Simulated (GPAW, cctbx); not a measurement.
# How far are the atoms of HfScAg from free atoms?

Question: by how much does bonding change the X-ray structure factors of HfScAg, how firmly does DFT give the change, and what does a routine refinement make of it?

The cell comes from substitution in a known structure type and wasn't matched to any measured phase. All numbers below are calculated.

### 1. Relax the structure

The density hangs on the geometry, so cell and atoms are relaxed first, with the symmetry held. The cutoff is set higher than for the density because stress converges slowly with plane waves.

Settings: GPAW 26.7.0, PBE, 570 eV, 5×5×3 k-points (along the axes of the calculation cell), Fermi–Dirac width 0.1 eV, BFGS to 0.03 eV/Å.

```text
cell
1.0
     4.543000000    0.000000000    0.000000000
    -2.271500000    3.934353409    0.000000000
     0.000000000    0.000000000    6.822000000
Hf Ag Sc
2 2 2
Direct
0.333333333 0.666666667 0.750000000
0.666666667 0.333333333 0.250000000
0.333333333 0.666666667 0.250000000
0.666666667 0.333333333 0.750000000
0.000000000 0.000000000 0.500000000
0.000000000 0.000000000 0.000000000
```

```console
$ OMP_NUM_THREADS=1 mpirun -n 4 gpaw python run.py > gpaw.log
```

```text
BFGS:    0      -29.180045        1.743353
BFGS:    1      -29.265402        1.577046
BFGS:    2      -29.625641        0.761026
BFGS:    3      -29.752665        0.954190
...
BFGS:    7      -29.943289        0.405474
BFGS:    8      -29.971797        0.151592
BFGS:    9      -29.976860        0.014101
cell  4.8503 4.8503 6.2198  90.00 90.00 120.00
volume 126.719 A^3, largest force 0.000 eV/A, largest stress 0.11 GPa
```

After 9 steps the volume has changed by +3.9 % and the energy by -0.797 eV; the largest stress left is 0.11 GPa. It took 2.8 min on 4 cores of Arm Neoverse V2 (shared host), peak memory 1.2 GiB.

Relaxed structure: P6_3/mmc (no. 194), a = 4.8503 Å, b = 4.8503 Å, c = 6.2198 Å, α = 90.00°, β = 90.00°, γ = 120.00°.

```
atom  mult.    x    y    z
 Hf1      2  1/3  2/3  3/4
 Ag1      2  1/3  2/3  1/4
 Sc1      2    0    0  1/2
```

### 2. Density and charge transfer

X-rays see the whole electron density, so the PAW density is rebuilt with its core regions. Subtracting spherical free atoms from the same code cancels the cores and leaves the deformation density Δρ, the part due to bonding.

Settings: PBE, 450 eV, 6×6×4 k-points (along the axes of the calculation cell), Fermi–Dirac width 0.1 eV; primitive cell of 6 atoms.

```console
$ OMP_NUM_THREADS=1 mpirun -n 4 gpaw python run.py > gpaw.log
```

```text
|iter:   1|       0s |  -33.166586 | +0.64 |       |
|iter:   2|       1s |  -31.865116 | -0.26 | -1.10 |
|iter:   3|       3s |  -30.080593 | -0.38 | -1.19 |
...
|iter:  17|      19s |  -29.840006c| -6.99 | -6.56c|
|iter:  18|      20s |  -29.840006c| -7.14 | -6.86c|
|iter:  19|      21s |  -29.840006c| -7.46c| -6.91c|
```

```text
grid (48, 48, 64)  electrons 280.000  moved by bonding 1.673 e
deformation density beyond 0.5 A of the nuclei: max 0.065, min -0.251 e/A^3
atom        x       y       z   Voronoi charge  moment
Hf1    0.3333  0.6667  0.7500      0.154       0.00
Hf2    0.6667  0.3333  0.2500      0.154       0.00
Ag3    0.3333  0.6667  0.2500     -0.114       0.00
Ag4    0.6667  0.3333  0.7500     -0.114       0.00
Sc5    0.0000  0.0000  0.5000     -0.040       0.00
Sc6    0.0000  0.0000  0.0000     -0.040       0.00
mean inner potential of superposed free atoms 22.854 V
total magnetic moment 0.000 muB
```

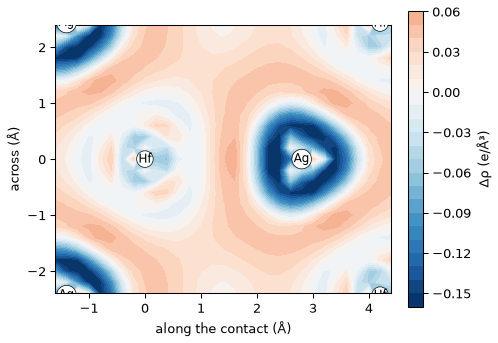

Deformation density in a plane through the shortest contact of the Hf atom at the origin; red gains electrons, blue loses them.

Ag gains most (-0.11 e) and Hf loses most (+0.15 e), as electronegativity suggests. Along the shortest contact from the Hf atom at the map's origin, Hf–Ag at 2.80 Å, Δρ is +0.05 e/Å³ at the midpoint and highest, +0.06, 1.55 Å from Hf (points within 0.5 Å of a nucleus left out): little piles up between the atoms. At the midpoints of other shortest contacts it is +0.01 (Sc–Sc, 3.11 Å), -0.01 (Hf–Sc, 3.20 Å) and +0.03 (Ag–Sc, 3.20 Å) e/Å³. Point values carry grid noise of about 0.01 e/Å³. The run needed 19 iterations, 29 s.

### 3. From the density to structure factors

The Fourier components of Δρ, added to those of the free atoms, give the static X-ray structure factors; the Mott–Bethe relation turns them into the Fourier components V of the potential that fast electrons feel.

```text
static structure factors of the conventional cell: F in electrons, V (Mott-Bethe) in volts
   h  k  l      d  |F| table  |F| free   |F| DFT   change   |V| free  |V| DFT  change %
   1  0  0  4.2005    74.052    73.986    73.731   -0.254     1.924    2.086      8.4
   1  0  1  3.4810    40.197    40.259    40.293    0.035     1.334    1.318     -1.1
   0  0  2  3.1099   175.515   175.394   175.250   -0.144     7.208    7.259      0.7
   1  0  2  2.4994   129.273   129.060   128.510   -0.550     7.217    7.342      1.7
   1  1  0  2.4252   226.354   225.975   225.170   -0.804    11.493   11.664      1.5
   2  0  0  2.1002    66.044    65.901    65.543   -0.359     1.771    1.828      3.2
   2  0  1  1.9899    38.560    38.439    38.832    0.393     0.696    0.640     -8.1
   1  1  2  1.9124   155.599   155.250   154.852   -0.399     5.391    5.443      1.0
   1  0  3  1.8591    38.227    38.081    38.502    0.420     0.653    0.600     -8.1
   2  0  2  1.7405   113.533   113.350   113.260   -0.090     5.221    5.231      0.2
   2  1  0  1.5876    60.615    60.465    60.518    0.053     1.508    1.503     -0.3
   0  0  4  1.5550   191.712   191.448   191.601    0.153     7.744    7.731     -0.2
   2  1  1  1.5383    36.888    36.723    36.850    0.127     0.563    0.552     -1.9
   2  0  3  1.4755    36.501    36.339    36.319   -0.019     0.548    0.550      0.3
```

The largest X-ray change is -0.80 e on 110, 0.4 % of |F|. For electrons V goes as (Z − F)/g², so a change of F counts against Z − F, which is small at low angle and wherever the atoms' terms cancel: |V| of 100 moves by +8.4 % (1.92 to 2.09 V) against -0.3 % in |F|. The tabulated Hartree–Fock atoms differ from the free DFT atoms by up to 0.38 e, so the choice of reference atom matters too.

### 4. The functional ladder

The same geometry is run with other functionals, to see whether the bonding signal is larger than the spread between approximations. Free atoms are LDA for LDA and PBE otherwise; meta-GGAs and hybrids keep PBE cores. Any other changed setting is in the row's label.

```
   run  ΔF 110 (e)  ΔF 102 (e)  ΔF 103 (e)  q(Ag) (e)  moved (e)  time
   PBE      -0.804      -0.550      +0.420     -0.114      1.673  29 s
   LDA      -0.776      -0.519      +0.414     -0.118      1.594  28 s
r2SCAN      -0.816      -0.600      +0.466     -0.176      1.855  69 s
```

At the base's settings ΔF(110) spans -0.816 to -0.776 e, a spread of 5 % of the PBE value; over the three listed reflections the spread is at most 15 %, so sign and size hold across the functionals. Times are from shared hosts.

### 5. What a spherical-atom refinement makes of it

Routine crystallography fits spherical atoms. To see the bias, intensities are simulated from tabulated atoms plus the DFT change ΔF, so that bonding alone can misfit (7874 reflections of the full sphere, merged to the counts below, to 0.4 Å, 1 % proportional noise plus counting noise, assumed isotropic U as listed, Δρ smeared by the mean U) and refined with cctbx over different ranges.

```csv
range,data,R1,GooF,U Hf1 (true 0.0036),U Ag1 (true 0.0042),U Sc1 (true 0.0057),largest shift (Å),"Δρ max, min (e/Å³)"
all data,432,0.0031,1.01,0.0036,0.0042,0.0057,0.0000,"0.45, -0.38"
"low resolution, d > 0.84",57,0.0031,1.41,0.0036,0.0041,0.0056,0.0000,"0.16, -0.17"
"high order, d < 0.75",353,0.0031,0.94,0.0036,0.0042,0.0057,0.0000,"0.37, -0.37"
"occupancies free, d > 0.7",93,0.0029,1.20,0.0036,0.0041,0.0055,0.0000,"0.18, -0.18"
```

With all data GooF is 1.01, diluted by the many high-angle data; the misfit shows at low resolution; the top residual peak lies 1.25 Å from Hf and 1.55 Å from Ag, between them. No U is off by more than 3 s.u. at low resolution. Symmetry fixes every coordinate, so the shifts are zero by construction. With Hf1 held at 1 and the scale free, the other occupancies refine to Ag1 0.997(0.001) and Sc1 0.996(0.004), on sites that are all full: they absorb part of the misfit, and only ratios to the fixed site mean anything.

### 6. Answer

Bonding moves 1.67 e in the primitive cell of HfScAg and changes the structure factors of the conventional cell in the table above by at most 0.80 e (110, 0.4 %), and among reflections above 2 % of the strongest by up to 1.1 % (103). The shortest bond, Hf–Ag, has Δρ = +0.05 e/Å³ at its midpoint. At the base's settings ΔF(110) spans -0.816 to -0.776 e, a spread of 5 % of the PBE value; over the three listed reflections the spread is at most 15 %, so sign and size hold across the functionals. With all data GooF is 1.01, diluted by the many high-angle data. Limits: static density, frozen cores, no spin–orbit coupling.

[Outputs are excerpts: Python notices, other lines and further rows are left out; steps that failed or that the build refused (PBEsol, TPSS) are not shown.]

[Logs are printed without paths, hosts, clocks, repeated set-up lines and the standing remarks that a program may print on its own settings, such as how far it seeks lower states.]
